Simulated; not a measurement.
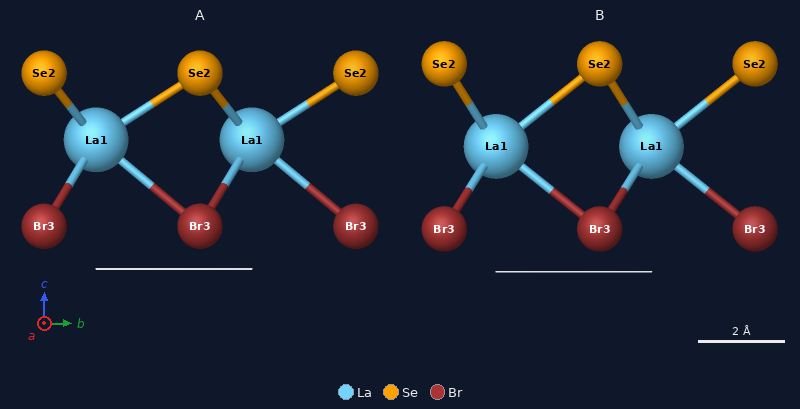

Two geometries of a slab of composition LaSeBr (coarse preliminary run), drawn at one scale. One is the start of a relaxation, the other its converged end. The picture is a ball-and-stick view of the 2 × 1 repeat of the cell, outlined in the plane, without the vacuum, seen along the a axis.

The calculation used DFT PBE+D3(BJ), scalar-relativistic, plane waves, PAW. Set-up: plane-wave cutoff 420 eV; k-point mesh 6 × 6 × 1; occupations gaussian; smearing width 0.1 eV; no spin polarisation; cell and atoms relaxed; force threshold 0.05 eV/Å; at most 80 steps.

Question: Which one is relaxed?

Answer: Structure A is the relaxed one. The atom that moves furthest relative to the cell and the layer's centre is Se2 (0.22 Å along the normal (−c)). Largest moves by element: Se 0.22 Å, La 0.15 Å, Br 0.06 Å. In the plane the drawn cell goes a 8.406 → 8.432 Å (+0.3 %), b 4.203 → 4.216 Å (+0.3 %). Among the contacts that change: La1–Se2 3.102 → 2.892 Å, La1–Br3 3.102 → 3.166 Å. Bond angles that change, for instance: Se2–La1–Se2 85.3° → 93.6°, La1–Se2–La1 85.3° → 93.6°, Se2–La1–Br3 77.1° → 72.4°. Over 3 accepted moves (4 points after the start) the energy falls by 0.438 eV per cell of the calculation. The largest force component goes from 2.4 to 0.0055 eV/Å. The SCF was repeated once at an unchanged geometry on a basis and grid sized afresh for the cell, which shifted the energy by less than 0.05 meV per cell of the calculation at most.

Time and hardware: the PBE+D3(BJ) cell relaxation behind this (3 atoms in its input) took 21 s on 2 threads of Intel Xeon Platinum 8488C (Sapphire Rapids), with a peak memory of 0.68 GiB. Launch command: `dft run input.yaml --threads 2 --pin off --max-ram 5632MiB --backend cpu --events-out ev --progress --plain --runs-dir out`. The host was shared, and the program was a development build.
